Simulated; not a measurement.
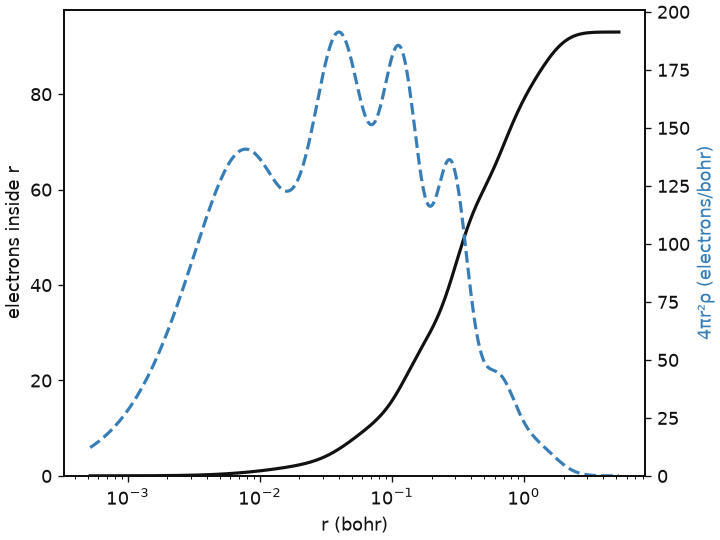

System: Cm³⁺ (Z = 96, 93 electrons), configuration [Rn] 5f7 (both spins equally filled). Theory: scalar-relativistic Kohn-Sham, PBE, spin-polarised, spherical densities, point nucleus (computed with the in-house radial solver).

The plot shows the number of electrons inside radius r (solid) and the radial density 4πr²ρ (dashed).

### Describe it and give its main numbers.

The count levels off at 93 electrons. Half of them lie within 0.323 bohr, 90 % within 1.25 bohr and 99 % within 2.35 bohr. The radial density has minima at 0.0161, 0.0703 and 0.196 bohr, where the count stands at 1.8, 10.8 and 30.2; these part the shells that the density resolves.

The run behind this took 0.49 s of wall time on one thread of Arm Neoverse N1. The host was shared with other jobs.
